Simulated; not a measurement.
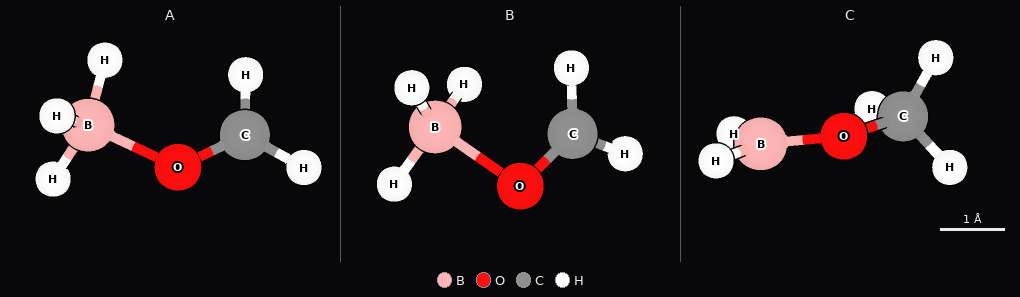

Three geometries of CH5BO: a saddle point and the two minima that it joins, in shuffled order. Style: ball-and-stick. Shown at a tilt. Sticks join atoms that are closer than about 1.2 times the sum of their covalent radii (a little more with hydrogen).

Stationary points at PBE0-D4/def2-TZVP, single-point energies with B2PLYP, wB97M-V, RPA@PBE, r2SCAN-D4, B97M-V, PBE0-D4 (def2-TZVPP where no basis is named). The energies are electronic, without zero-point or thermal terms, and both ends are the minima reached downhill from the saddle, with any fragments still in contact.

**Which frame is the transition state, what reaction does it lead through, and what barrier is to be expected?**

Frame B is the saddle point. From C over the saddle to A, a bond forms: B–H (2.53 → 1.23 → 1.21 Å). A bond breaks: C–H (1.09 → 2.16 → 2.57 Å). Bonds that stay but change much: B–O (1.34 → 1.73 → 1.60 Å). The saddle has one imaginary mode, 451i cm⁻¹. With B2PLYP the barrier is 60.7 kcal/mol from C and 15.1 kcal/mol from A, and A lies 45.6 kcal/mol above C.

```tsv
level	barrier from C (kcal/mol)	barrier from A (kcal/mol)	A less C (kcal/mol)
B2PLYP	60.7	15.1	45.6
wB97M-V	60.1	14.3	45.9
RPA@PBE	59.4	14.5	44.9
r2SCAN-D4	58.2	13.7	44.5
B97M-V	59.5	14.9	44.6
PBE0-D4	59.8	14.0	45.8
```

Run times: 21 timed runs behind this (inputs of 8 atoms) needed 1.4 to 45 s of wall time each (median 2.4 s), on 2 threads of Arm Neoverse V2. Of these: PBE0-D4/def2-TZVPP (3 runs), 1.4 s each; PBE0-D4/def2-TZVP vibrational analysis (3 runs), 42 to 45 s each. Each time covers all that its run computed. The hosts were shared, and the program was a development build.
